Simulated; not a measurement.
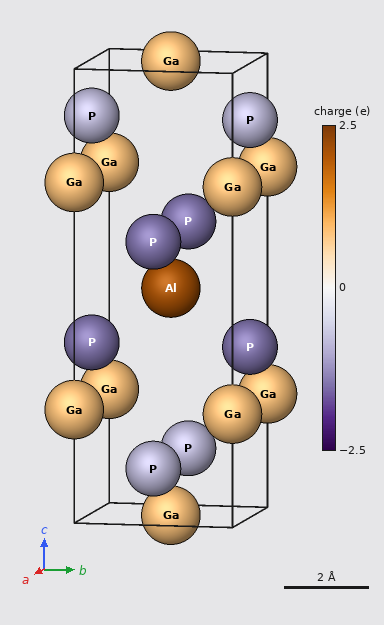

We look at a spheres-only model of the crystal slightly off an axis. The box is the simulation cell; atoms on or close to its faces, edges and corners are drawn wherever they repeat. The atoms of this AlGa$_{3}$P$_{4}$ cell are coloured by their Bader charge.

Calculation details: DFT PBE, scalar-relativistic, plane waves, PAW; plane waves up to 420 eV, k-point mesh 8×8×4, Gaussian smearing of 0.02 eV, no spin polarisation.

What do the colours say about charge transfer?

Most positive: Al; most negative: P. Charges: about Al +2.1 e; Ga +0.8 e; P -1.5 to -0.8 e.

The cell started as a structure type filled with these elements by a generator (whether the compound takes this form wasn't checked). Earlier steps of the study may have refined or changed the cell and positions. The program was used for an electronic-structure calculation on it.

Timing: a run of the PBE single point behind this (8 atoms in its input) took 7 min of wall time on one thread of Intel Xeon Platinum 8175M (Skylake/Cascade Lake), with a peak memory of 0.91 GiB. The host was shared with other jobs. The program was a development build.
